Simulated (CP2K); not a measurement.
# Core excitations of 4-aminopyridine at the N K edge

The N K edge of one free molecule of 4-aminopyridine (C₅H₆N₂), computed by linear-response time-dependent DFT in CP2K (PBE with 45 % exact exchange, aug-cc-pVDZ basis) at a relaxed geometry; the core level is corrected by the GW2X method. Each line is drawn as a Gaussian of 0.6 eV full width. Dashed lines mark the ionisation thresholds.

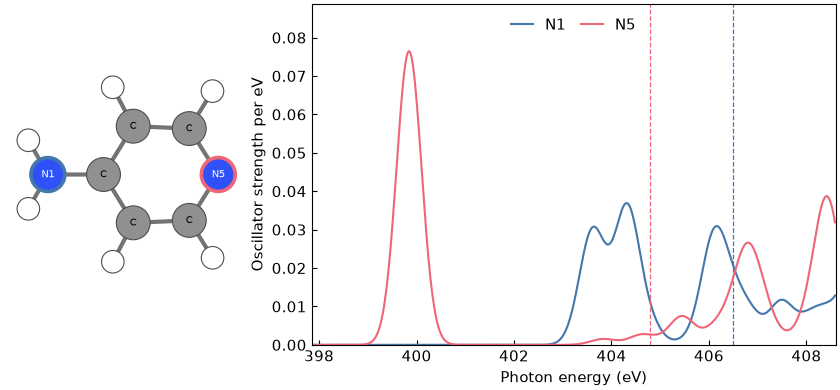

The first maxima lie at 399.8 eV for N5 (bonded to two C) and 403.6 eV for N1 (bonded to C and two H). The level of N1 is the deepest: its ionisation energy, 406.5 eV, exceeds that of N5 by 1.7 eV. N 1s lines computed in this way usually lie within about 1 eV of measured ones; vibrations are left out. Above the threshold the continuum is cut into single lines by the finite basis, so their positions mean little.

Run time: 57 s on 2 threads of Arm Neoverse N1, shared host (CP2K, core-level spectrum, PBEh(45%), all-electron, C5H6N2, 13 atoms, basis aug-cc-pVDZ).
